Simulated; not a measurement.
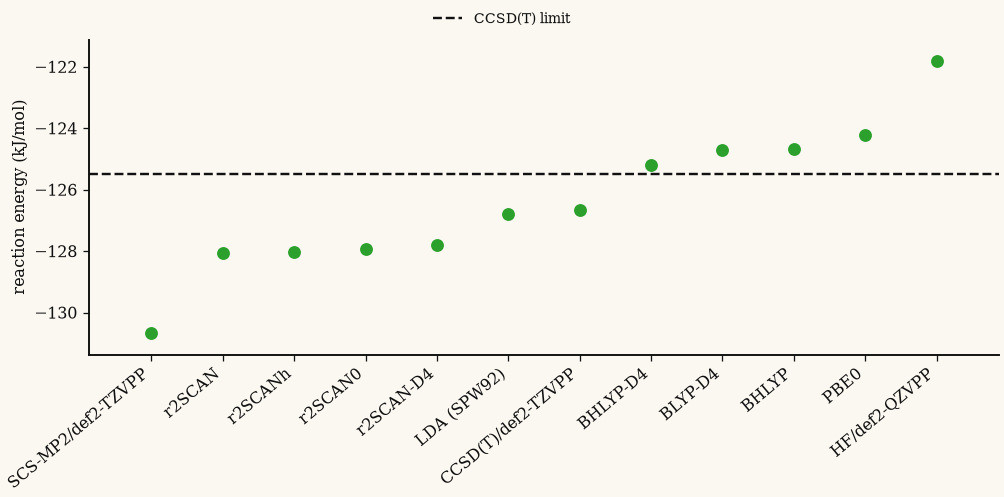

Electronic reaction energy of CH₇B₂N (CBBN) + H₂S (S) → CH₅BS (CBS) + BNH₄ (BN) (SMILES in brackets) at several levels (functionals in def2-TZVPP unless a basis is named), isolated molecules at PBE0-D4 triple-zeta geometries, minima by their frequencies, no zero-point or thermal terms. The line is frozen-core CCSD(T) at the basis limit (MP2 extrapolated from triple and quadruple zeta, plus CCSD(T) less MP2 in a smaller set). No dispersion term is added to r2SCAN, r2SCANh, r2SCAN0, BHLYP and PBE0. The distance of SCS-MP2/def2-TZVPP and CCSD(T)/def2-TZVPP to the limit includes basis error.

Question: What range do the values span, the line included?

Answer: From −130.7 kJ/mol (SCS-MP2/def2-TZVPP) to −121.8 kJ/mol (HF/def2-QZVPP).

Question: What do zero-point energy and temperature add?

Answer: Zero-point change 9.2 kJ/mol; at 298.15 K and 1 bar the CCSD(T) limit plus thermal terms gives an enthalpy of reaction of −119.4 and a free energy of −116.6 kJ/mol (harmonic PBE0-D4 modes, ideal gas).

Known limits of this run: one conformer of each flexible molecule.
